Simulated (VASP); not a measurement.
# Band structure of arsenene

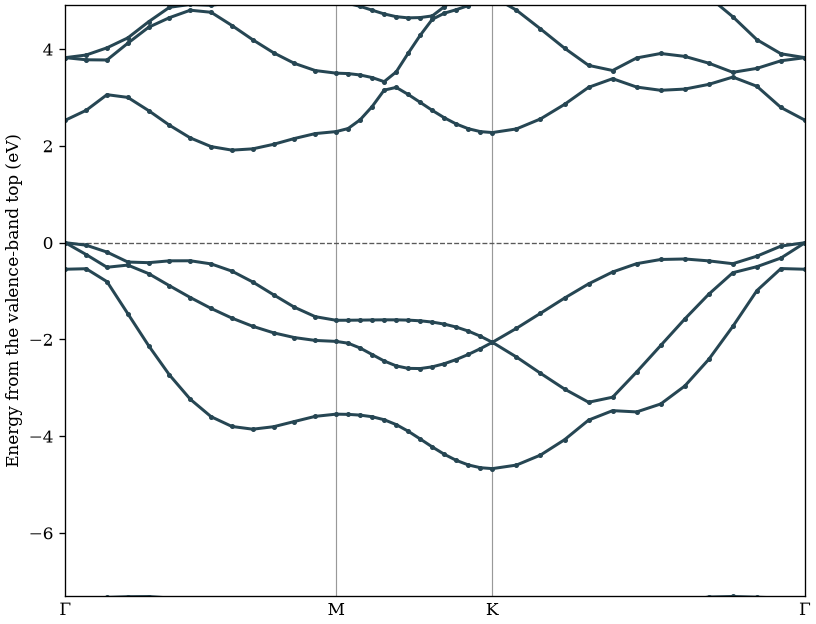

Arsenene, with a = 3.565 Å in the plane. The bands below were computed with r²SCAN in VASP (a plane-wave cutoff of 350 eV and 12 × 12 × 1 k-points). Dots are the computed points. Zero is the top of the valence band.

Along this path the valence-band top lies at Γ and the conduction-band bottom between M and Γ (about 38 % of the way from M). That makes an indirect gap of 1.91 eV. Vertical transitions start at 2.42 eV, between M and Γ (about 46 % of the way from M). The top valence bands (3 of them) reach down to −4.7 eV. The run leaves out spin–orbit coupling, which splits some of these bands by up to a few tenths of an eV.

| point | highest filled (eV) | lowest empty (eV) | difference (eV) |
| --- | --- | --- | --- |
| Γ | 0.00 | 2.53 | 2.53 |
| M | −1.60 | 2.30 | 3.90 |
| K | −2.06 | 2.28 | 4.34 |

Run time: 52 s on 4 MPI ranks of Intel Xeon Platinum 8175M at 2.50GHz (Skylake/Cascade Lake), shared host (VASP, SCF and bands, r2SCAN+rVV10, As, 2 atoms, k-mesh 12×12×1, cutoff 350 eV).
